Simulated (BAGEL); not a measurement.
# HF/def2-SVP (density fitting with qzvpp-jkfit) run of CH6BNSi (SMILES [BH3-][N+]#C[SiH3])

Aim: the vertical ionisation energy of CH6BNSi at HF/def2-SVP (density fitting with qzvpp-jkfit), from 2 runs. 

The results are computed with BAGEL 1.2.2.

8 further runs of the same task are left out: 6 that didn't finish, 2 set aside as unsound or not needed. Runs told in other sessions of the task aren't counted.

### 1 The system as given

The species is CH6BNSi (10 atoms), meant as a singlet with charge 0. SMILES: `[BH3-][N+]#C[SiH3]`. Geometry: relaxed at GFN2-xTB.

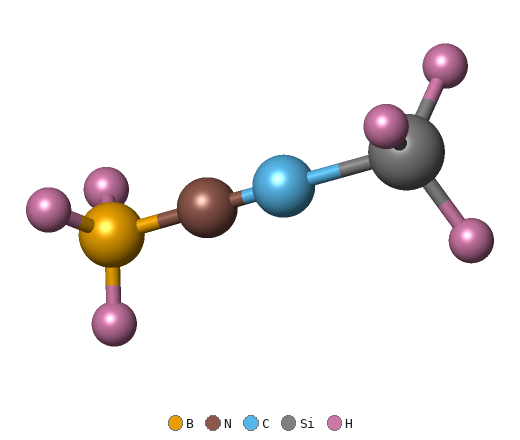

The structure, seen from a chosen angle (boron amber, nitrogen brown, carbon blue, silicon grey, hydrogen pink).

### 2 A single-point energy at HF/def2-SVP (density fitting with qzvpp-jkfit)

Input file input.json:

```json
{ "bagel": [

{
  "title": "molecule",
  "basis": "svp",
  "df_basis": "qzvpp-jkfit",
  "angstrom": true,
  "geometry": [
    { "atom": "B", "xyz": [   -0.706310,    1.669180,   -1.268240 ] },
    { "atom": "N", "xyz": [   -0.241880,    0.581220,   -0.439790 ] },
    { "atom": "C", "xyz": [    0.128380,   -0.290100,    0.222490 ] },
    { "atom": "Si", "xyz": [    0.715910,   -1.692480,    1.285710 ] },
    { "atom": "H", "xyz": [    0.236330,    2.028090,   -1.905970 ] },
    { "atom": "H", "xyz": [   -1.100640,    2.511410,   -0.520430 ] },
    { "atom": "H", "xyz": [   -1.576150,    1.218480,   -1.949770 ] },
    { "atom": "H", "xyz": [    0.126240,   -2.910660,    0.733800 ] },
    { "atom": "H", "xyz": [    0.243040,   -1.415840,    2.640720 ] },
    { "atom": "H", "xyz": [    2.175080,   -1.699290,    1.201500 ] }
  ]
},
{ "title": "hf", "charge": 0 },
{ "title": "print", "file": "orbitals.molden", "orbitals": true }

]}
```

Command:

```sh
$ BAGEL_NUM_THREADS=1 BAGEL input.json > input.out
```

Output:

```text
* using 1 threads per process

  ===============================================================
  ===============================================================

  *** Geometry ***

  { "atom" : "B", "xyz" : [     -1.334732,      3.154293,     -2.396626 ] },
  { "atom" : "N", "xyz" : [     -0.457087,      1.098347,     -0.831083 ] },
  { "atom" : "C", "xyz" : [      0.242603,     -0.548210,      0.420445 ] },
  { "atom" : "Si", "xyz" : [      1.352874,     -3.198324,      2.429640 ] },
  { "atom" : "H", "xyz" : [      0.446599,      3.832535,     -3.601761 ] },
  { "atom" : "H", "xyz" : [     -2.079908,      4.745877,     -0.983470 ] },
  { "atom" : "H", "xyz" : [     -2.978492,      2.302593,     -3.684531 ] },
  { "atom" : "H", "xyz" : [      0.238559,     -5.500350,      1.386681 ] },
  { "atom" : "H", "xyz" : [      0.459279,     -2.675550,      4.990238 ] },
  { "atom" : "H", "xyz" : [      4.110306,     -3.211193,      2.270506 ] },

  Number of auxiliary basis functions:      463

  Since a DF basis is specified, we compute 2- and 3-index integrals:
    o Being stored without compression. Storage requirement is 0.030 GB

  Number of basis functions:       90
  Number of electrons      :       38

    * METHOD: MOLECULE                             0.22

  *** RHF ***

  === Nuclear Repulsion ===
   132.7748980707

      * DIIS with orbital gradients will be used.

  === RHF iteration (svp) ===
      0       -408.98848362          0.01847419           0.07
      1       -409.08018421          0.01642037           0.07
      2       -409.19643050          0.00208362           0.07
      3       -409.19975168          0.00043029           0.07
      4       -409.19991271          0.00008375           0.07
      5       -409.19992057          0.00001827           0.07
      6       -409.19992087          0.00000248           0.07
      7       -409.19992088          0.00000069           0.07
      8       -409.19992088          0.00000012           0.07
      9       -409.19992088          0.00000004           0.07
     10       -409.19992088          0.00000001           0.07
     11       -409.19992088          0.00000001           0.07
    * SCF iteration converged.

    * Permanent dipole moment:
           (   -0.957628,     2.258106,    -1.716342) a.u.

    * METHOD: HF                                   1.05

    * METHOD: PRINT                                0.01

  ===============================================================
```

It took 1.4 s on 1 thread of Arm Neoverse V2, shared host; peak memory 0.12 GiB.

### 3 The doublet cation

Input file input.json:

```json
{ "bagel": [

{
  "title": "molecule",
  "basis": "svp",
  "df_basis": "qzvpp-jkfit",
  "angstrom": true,
  "geometry": [
    { "atom": "B", "xyz": [      -0.706310,       1.669180,      -1.268240 ] },
    { "atom": "N", "xyz": [      -0.241880,       0.581220,      -0.439790 ] },
    { "atom": "C", "xyz": [       0.128380,      -0.290100,       0.222490 ] },
    { "atom": "Si", "xyz": [       0.715910,      -1.692480,       1.285710 ] },
    { "atom": "H", "xyz": [       0.236330,       2.028090,      -1.905970 ] },
    { "atom": "H", "xyz": [      -1.100640,       2.511410,      -0.520430 ] },
    { "atom": "H", "xyz": [      -1.576150,       1.218480,      -1.949770 ] },
    { "atom": "H", "xyz": [       0.126240,      -2.910660,       0.733800 ] },
    { "atom": "H", "xyz": [       0.243040,      -1.415840,       2.640720 ] },
    { "atom": "H", "xyz": [       2.175080,      -1.699290,       1.201500 ] }
  ]
},

{
  "title": "uhf",
  "charge": 1,
  "nopen": 1
},

{
  "title": "print",
  "file": "orbitals.molden",
  "orbitals": true
}

]}
```

Command:

```sh
$ BAGEL_NUM_THREADS=1 BAGEL input.json > input.out
```

Output:

```text
* using 1 threads per process

  ===============================================================
  ===============================================================

  *** Geometry ***

  { "atom" : "B", "xyz" : [     -1.334732,      3.154293,     -2.396626 ] },
  { "atom" : "N", "xyz" : [     -0.457087,      1.098347,     -0.831083 ] },
  { "atom" : "C", "xyz" : [      0.242603,     -0.548210,      0.420445 ] },
  { "atom" : "Si", "xyz" : [      1.352874,     -3.198324,      2.429640 ] },
  { "atom" : "H", "xyz" : [      0.446599,      3.832535,     -3.601761 ] },
  { "atom" : "H", "xyz" : [     -2.079908,      4.745877,     -0.983470 ] },
  { "atom" : "H", "xyz" : [     -2.978492,      2.302593,     -3.684531 ] },
  { "atom" : "H", "xyz" : [      0.238559,     -5.500350,      1.386681 ] },
  { "atom" : "H", "xyz" : [      0.459279,     -2.675550,      4.990238 ] },
  { "atom" : "H", "xyz" : [      4.110306,     -3.211193,      2.270506 ] },

  Number of auxiliary basis functions:      463

  Since a DF basis is specified, we compute 2- and 3-index integrals:
    o Being stored without compression. Storage requirement is 0.030 GB

  Number of basis functions:       90
  Number of electrons      :       38

    * METHOD: MOLECULE                             0.21

  *** Open-shell HF ***

  === Nuclear Repulsion ===
   132.7748980707

      * DIIS with orbital gradients will be used.

  === UHF iteration (svp) ===
      0       -408.59796510          0.03361287           0.14
      1       -408.73052089          0.02927103           0.15
      2       -408.77389442          0.02510413           0.14
      3       -408.84875654          0.00209896           0.14
      4       -408.85223299          0.00099695           0.14
      5       -408.85330189          0.00044961           0.14
      6       -408.85361795          0.00017332           0.14
      7       -408.85369419          0.00005556           0.14
      8       -408.85371681          0.00003846           0.14
      9       -408.85373482          0.00003485           0.14
     10       -408.85375362          0.00002819           0.14
     11       -408.85377798          0.00002513           0.14
     12       -408.85379262          0.00002417           0.14
     13       -408.85379223          0.00002415           0.14
     14       -408.85379353          0.00002423           0.15
     15       -408.85379125          0.00002382           0.14
     16       -408.85378767          0.00002358           0.14
     17       -408.85378711          0.00002343           0.15
     18       -408.85378474          0.00002331           0.14
     19       -408.85378711          0.00002328           0.14
     20       -408.85378886          0.00002328           0.14
     21       -408.85379010          0.00002336           0.15
     22       -408.85378124          0.00002283           0.15
     23       -408.85378848          0.00001789           0.15
     24       -408.85378717          0.00001270           0.14
     25       -408.85379938          0.00000696           0.14
     26       -408.85380218          0.00000344           0.14
     27       -408.85380229          0.00000213           0.14
     28       -408.85380228          0.00000149           0.14
     29       -408.85380269          0.00000127           0.14
     30       -408.85380287          0.00000104           0.14
     31       -408.85380336          0.00000104           0.14
     32       -408.85380381          0.00000095           0.14
     33       -408.85380448          0.00000076           0.14
     34       -408.85380479          0.00000067           0.14
     35       -408.85380485          0.00000065           0.14
     36       -408.85380483          0.00000066           0.14
     37       -408.85380482          0.00000066           0.14
     38       -408.85380485          0.00000065           0.14
     39       -408.85380486          0.00000065           0.14
     40       -408.85380486          0.00000065           0.14
     41       -408.85380487          0.00000064           0.14
     42       -408.85380487          0.00000066           0.14
     43       -408.85380485          0.00000065           0.14
     44       -408.85380486          0.00000063           0.14
     45       -408.85380487          0.00000058           0.14
     46       -408.85380487          0.00000053           0.14
     47       -408.85380490          0.00000044           0.14
     48       -408.85380493          0.00000029           0.14
     49       -408.85380494          0.00000023           0.14
     50       -408.85380494          0.00000019           0.14
     51       -408.85380495          0.00000011           0.14
     52       -408.85380495          0.00000008           0.14
     53       -408.85380495          0.00000007           0.14
     54       -408.85380495          0.00000006           0.14
     55       -408.85380495          0.00000006           0.14
     56       -408.85380495          0.00000006           0.14
     57       -408.85380495          0.00000006           0.14
     58       -408.85380495          0.00000005           0.14
     59       -408.85380495          0.00000005           0.14
     60       -408.85380495          0.00000005           0.14
     61       -408.85380495          0.00000005           0.14
     62       -408.85380495          0.00000006           0.14
     63       -408.85380495          0.00000005           0.14
     64       -408.85380495          0.00000005           0.14
     65       -408.85380495          0.00000004           0.14
     66       -408.85380495          0.00000002           0.14
     67       -408.85380495          0.00000001           0.14
     68       -408.85380495          0.00000001           0.14
    * SCF iteration converged.

    * S^2 (UHF) is 0.8008

    * Permanent dipole moment:
           (    0.586459,    -0.570552,     0.325144) a.u.

    * METHOD: UHF                                 10.07

    * METHOD: PRINT                                0.01

  ===============================================================
```

Wall time 11 s (1 thread of Arm Neoverse V2, shared host); peak memory 0.12 GiB.

### 4 Summary of results

Level: HF/def2-SVP (density fitting with qzvpp-jkfit).

| quantity | value |
| --- | --- |
| singlet CH6BNSi: total energy | -409.19992 Eh |
| singlet CH6BNSi: dipole moment | 7.61 D |
| singlet CH6BNSi: HOMO energy | -10.80 eV |
| singlet CH6BNSi: LUMO energy | 2.13 eV |
| singlet CH6BNSi: HOMO–LUMO gap | 12.92 eV |
| doublet cation: total energy | -408.85380 Eh |
| doublet cation: ⟨S²⟩ | 0.801 |
| vertical ionisation energy (to the doublet cation) | 9.418 eV |

**Reading.** Removing an electron at fixed nuclei costs 9.42 eV (909 kJ/mol). The negative HOMO energy of the first species, 10.80 eV, lies 1.38 eV above that difference.
